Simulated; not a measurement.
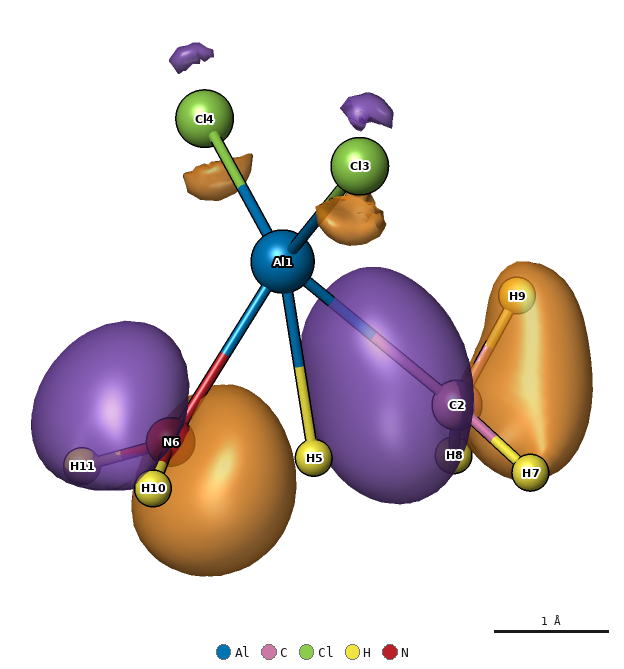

CH6AlCl2N. The HOMO at ±0.15 Å⁻³ᐟ² (orange and purple are the two phases), seen at a tilt.

A transition-state structure; geometry: PBE0-D4/def2-TZVP.

Theory: RKS PBE0-D4/def2-TZVPP.

```xyz
11

Al   -0.7619   -0.5574   -0.3545
C     1.0606   -0.4080    0.7329
Cl   -0.4187   -1.7196   -2.0716
Cl   -2.2988   -1.0867    0.9786
H     0.4139    0.6854    0.1171
N    -0.5728    1.2877   -0.6157
H     2.0273   -0.3420    0.2303
H     1.1303    0.0142    1.7371
H     0.8880   -1.4854    0.8906
H    -0.3033    1.6635   -1.5150
H    -1.1647    1.9481   -0.1297
```

> Where does this orbital lie, and at what energy?

By Hirshfeld shares it lies mainly on N6 (about 35 %), C2 (about 25 %) and Al1 (about 10 %). Its energy is −7.87 eV.

Timing: the PBE0-D4/def2-TZVPP run behind this (11 atoms in its input) took 2.6 s (wall time) on 8 threads of Arm Neoverse V1. The host was shared, and the program was a development build.
